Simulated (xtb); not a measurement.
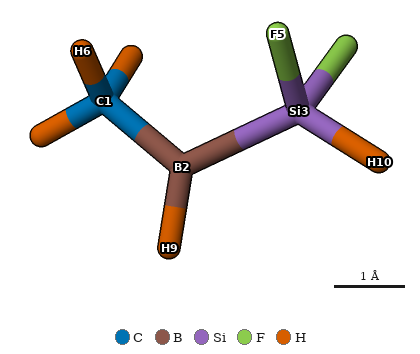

Fig. 1: The structure as given in the input (stick view, seen at a tilt; atoms are numbered from 1 in the order of the input). Bond lengths as drawn: B–C 1.57 Å, B–H 1.17 Å, B–Si 1.96 Å, C–H 1.09 Å, F–Si 1.62 Å and H–Si 1.46 Å.

# Frequency calculation of CH5BF2Si (part 1 of 2)

- system: CH5BF2Si
- method: GFN2-xTB (xtb 6.7.1)

The geometry was optimised with GFN2-xTB.

The program's output
```
* xtb version 6.7.1
   ID    Z sym.   atoms
    1    6 C      1
    2    5 B      2
    3   14 Si     3
    4    9 F      4, 5
    5    1 H      6-10

           -------------------------------------------------
          |                Calculation Setup                |
           -------------------------------------------------

          program call               : xtb struc.xyz -I detailed.inp --hess
          coordinate file            : struc.xyz
          omp threads                :                     1

           -------------------------------------------------
          |                 G F N 2 - x T B                 |
           -------------------------------------------------

      * Hamiltonian:
        H0-scaling (s, p, d)           1.850000    2.230000    2.230000
        zeta-weighting                 0.500000
      * Dispersion:
        s8                             2.700000
        a1                             0.520000
        a2                             5.000000
        s9                             5.000000
      * Repulsion:
        kExp                           1.500000    1.000000
        rExp                           1.000000
      * Coulomb:
        alpha                          2.000000
        third order                    shell-resolved
        anisotropic                    true
        a3                             3.000000
        a5                             4.000000
        cn-shift                       1.200000
        cn-exp                         4.000000
        max-rad                        5.000000

          ...................................................
          :                      SETUP                      :
          :.................................................:
          :  # basis functions                  31          :
          :  # atomic orbitals                  30          :
          :  # shells                           16          :
          :  # electrons                        30          :
          :  max. iterations                   250          :
          :  Hamiltonian                  GFN2-xTB          :
          :  restarted?                      false          :
          :  GBSA solvation                  false          :
          :  PC potential                    false          :
          :  electronic temp.          300.0000000     K    :
          :  accuracy                    1.0000000          :
          :  -> integral cutoff          0.2500000E+02      :
          :  -> integral neglect         0.1000000E-07      :
          :  -> SCF convergence          0.1000000E-05 Eh   :
          :  -> wf. convergence          0.1000000E-03 e    :
          :  Broyden damping             0.4000000          :
          :  net charge                          0          :
          :  unpaired electrons                  0          :
          ...................................................

 iter      E             dE          RMSdq      gap      omega  full diag
   1    -17.1986878 -0.171987E+02  0.889E+00    3.49       0.0  T
   2    -17.3194963 -0.120809E+00  0.596E+00    2.11       1.0  T
   3    -17.3215495 -0.205317E-02  0.287E+00    3.07       1.0  T
   4    -17.3323708 -0.108213E-01  0.137E+00    2.69       1.0  T
   5    -17.3397575 -0.738675E-02  0.494E-01    2.95       1.0  T
   6    -17.3397518  0.570982E-05  0.192E-01    2.95       1.0  T
   7    -17.3398998 -0.148016E-03  0.932E-02    2.92       1.0  T
   8    -17.3399085 -0.864062E-05  0.430E-02    2.93       1.0  T
   9    -17.3399149 -0.648074E-05  0.119E-02    2.93       2.7  T
  10    -17.3399149  0.666404E-07  0.593E-03    2.93       5.3  T
  11    -17.3399151 -0.197582E-06  0.302E-03    2.93      10.5  T
  12    -17.3399151 -0.671584E-07  0.364E-04    2.93      87.0  T
  13    -17.3399151 -0.861750E-09  0.109E-04    2.93     291.2  T

   *** convergence criteria satisfied after 13 iterations ***

         #    Occupation            Energy/Eh            Energy/eV
      -------------------------------------------------------------
         1        2.0000           -0.8693252             -23.6555
       ...           ...                  ...                  ...
         9        2.0000           -0.4984700             -13.5641
        10        2.0000           -0.4906999             -13.3526
        11        2.0000           -0.4832404             -13.1496
        12        2.0000           -0.4776296             -12.9970
        13        2.0000           -0.4664976             -12.6940
        14        2.0000           -0.4399953             -11.9729
        15        2.0000           -0.3979611             -10.8291 (HOMO)
        16                         -0.2902056              -7.8969 (LUMO)
        17                         -0.1767358              -4.8092
        18                         -0.1497835              -4.0758
        19                         -0.0863247              -2.3490
        20                          0.0018100               0.0493
       ...                                ...                  ...
        30                          0.9046886              24.6178
      -------------------------------------------------------------
                  HL-Gap            0.1077555 Eh            2.9322 eV
             Fermi-level           -0.3440833 Eh           -9.3630 eV

 SCC (total)                   0 d,  0 h,  0 min,  0.009 sec
 SCC setup                      ...        0 min,  0.000 sec (  1.418%)
 Dispersion                     ...        0 min,  0.000 sec (  1.136%)
 classical contributions        ...        0 min,  0.000 sec (  0.273%)
 integral evaluation            ...        0 min,  0.001 sec ( 12.108%)
 iterations                     ...        0 min,  0.005 sec ( 49.260%)
 molecular gradient             ...        0 min,  0.003 sec ( 34.046%)
 printout                       ...        0 min,  0.000 sec (  1.557%)

         :::::::::::::::::::::::::::::::::::::::::::::::::::::
         ::                     SUMMARY                     ::
         :::::::::::::::::::::::::::::::::::::::::::::::::::::
         :: total energy             -17.224662165776 Eh    ::
         :: gradient norm              0.000053281503 Eh/a0 ::
         :: HOMO-LUMO gap              2.932176488946 eV    ::
         ::.................................................::
         :: SCC energy               -17.339910732658 Eh    ::
         :: -> isotropic ES            0.054623957897 Eh    ::
         :: -> anisotropic ES          0.000251957582 Eh    ::
         :: -> anisotropic XC         -0.000382881487 Eh    ::
         :: -> dispersion             -0.004751377187 Eh    ::
         :: repulsion energy           0.115248566882 Eh    ::
         :: add. restraining           0.000000000000 Eh    ::
         :: total charge              -0.000000000000 e     ::
         :::::::::::::::::::::::::::::::::::::::::::::::::::::

           -------------------------------------------------
          |                Numerical Hessian                |
           -------------------------------------------------
step length          :   0.00500
SCC accuracy         :   0.00500
Hessian scale factor :   1.00000
frozen atoms in %    :   0.00000    0
RMS gradient         :   0.00005
estimated CPU  time      0.01 min

writing file <hessian>.

 projected vibrational frequencies (cm⁻¹)
eigval :       -0.00    -0.00     0.00     0.00     0.00     0.00
eigval :      -71.30   -15.84   125.66   134.23   232.53   343.76
eigval :      489.31   604.11   659.32   708.86   797.45   807.92
eigval :      818.45   887.65   985.19  1157.42  1370.58  1464.08
eigval :     1477.71  2329.34  2629.34  2975.26  3000.08  3037.01
           -------------------------------------------------
          |                Property Printout                |
           -------------------------------------------------

    * Orbital Energies and Occupations

         #    Occupation            Energy/Eh            Energy/eV
      -------------------------------------------------------------
         1        2.0000           -0.8693251             -23.6555
       ...           ...                  ...                  ...
         3        2.0000           -0.6397059             -17.4073
         4        2.0000           -0.5902852             -16.0625
         5        2.0000           -0.5175865             -14.0842
         6        2.0000           -0.5140075             -13.9869
         7        2.0000           -0.5123867             -13.9428
         8        2.0000           -0.5030321             -13.6882
         9        2.0000           -0.4984699             -13.5641
        10        2.0000           -0.4906998             -13.3526
        11        2.0000           -0.4832406             -13.1496
        12        2.0000           -0.4776298             -12.9970
        13        2.0000           -0.4664977             -12.6940
        14        2.0000           -0.4399962             -11.9729
        15        2.0000           -0.3979618             -10.8291 (HOMO)
        16                         -0.2902073              -7.8969 (LUMO)
        17                         -0.1767358              -4.8092
        18                         -0.1497837              -4.0758
        19                         -0.0863249              -2.3490
        20                          0.0018098               0.0492
        21                          0.0279893               0.7616
        22                          0.1782306               4.8499
        23                          0.1860918               5.0638
        24                          0.2138222               5.8184
        25                          0.2742302               7.4622
        26                          0.3582169               9.7476
       ...                                ...                  ...
        30                          0.9046885              24.6178
      -------------------------------------------------------------
                  HL-Gap            0.1077544 Eh            2.9321 eV
             Fermi-level           -0.3440845 Eh           -9.3630 eV

     #   Z          covCN         q      C6AA      α(0)
     1   6 C        3.675    -0.194    24.585     7.104
     2   5 B        2.777     0.185    18.512     7.195
     3  14 Si       3.270     0.578   123.016    22.757
     4   9 F        0.705    -0.290    12.215     4.127
     5   9 F        0.705    -0.290    12.217     4.127
     6   1 H        0.924     0.069     2.102     2.267
     7   1 H        0.924     0.067     2.122     2.278
     8   1 H        0.925     0.039     2.465     2.455
     9   1 H        0.938    -0.090     5.212     3.569
    10   1 H        0.920    -0.074     4.731     3.402

 Mol. C6AA /au·bohr⁶  :       1271.273405
 Mol. C8AA /au·bohr⁸  :      41641.142241
 Mol. α(0) /au        :         59.280631

Wiberg/Mayer (AO) data.
largest (>0.10) Wiberg bond orders for each atom

 ---------------------------------------------------------------------------
     #   Z sym  total        # sym  WBO       # sym  WBO       # sym  WBO
```

Timing: the xtb run behind this (10 atoms in its input) needed 0.47 s on one thread of Intel Xeon at 2.7 GHz. Launch command: `xtb struc.xyz -I detailed.inp --hess > run.log`. The host was shared, so the time is rough.
